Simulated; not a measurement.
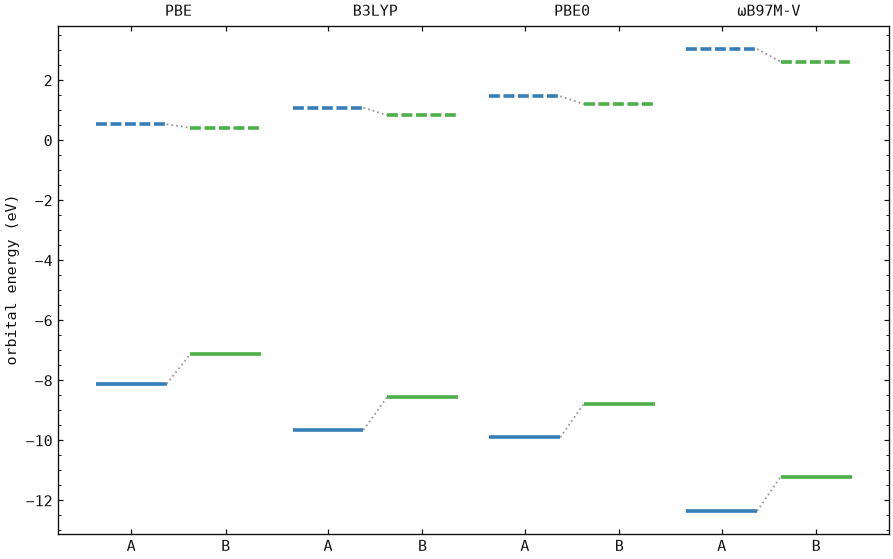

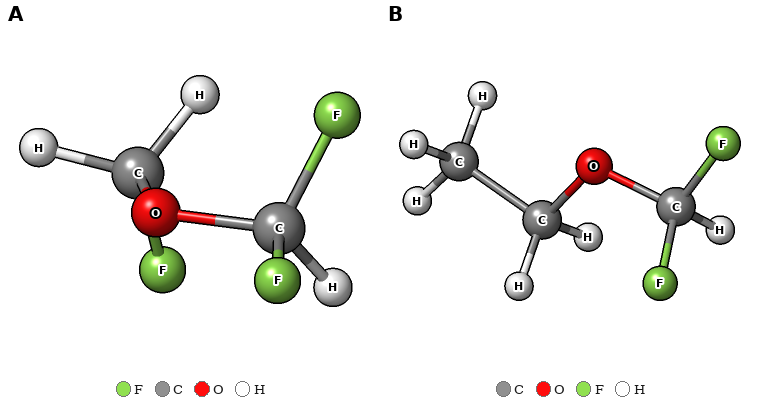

One change: A, C₂H₃F₃O (SMILES FCOC(F)F), becomes B, C₃H₆F₂O (SMILES CCOC(F)F). F on C is replaced by CH₃. HOMO (solid) and LUMO (dashed) computed in def2-TZVPP at PBE0-D4/def2-TZVP geometries, both minima by their frequencies, gas phase. Empty levels above zero depend strongly on the basis.

Question: What does the change do to HOMO and LUMO?

Answer: PBE: the HOMO rises by 1.00 eV, the LUMO falls by 0.11 eV, and the separation goes from 8.65 to 7.54 eV. B3LYP: the HOMO rises by 1.10 eV, the LUMO falls by 0.24 eV, and the separation goes from 10.74 to 9.40 eV. PBE0: the HOMO rises by 1.12 eV, the LUMO falls by 0.26 eV, and the separation goes from 11.36 to 9.98 eV. ωB97M-V: the HOMO rises by 1.14 eV, the LUMO falls by 0.43 eV, and the separation goes from 15.39 to 13.82 eV.

Question: Do the functionals agree on the effect?

Answer: They agree on the direction for both levels; the HOMO shift lies between 1.00 and 1.14 eV and the LUMO shift between −0.43 and −0.11 eV, while the separations themselves differ by up to 6.7 eV between functionals.

Caveats: one conformer of each flexible molecule.
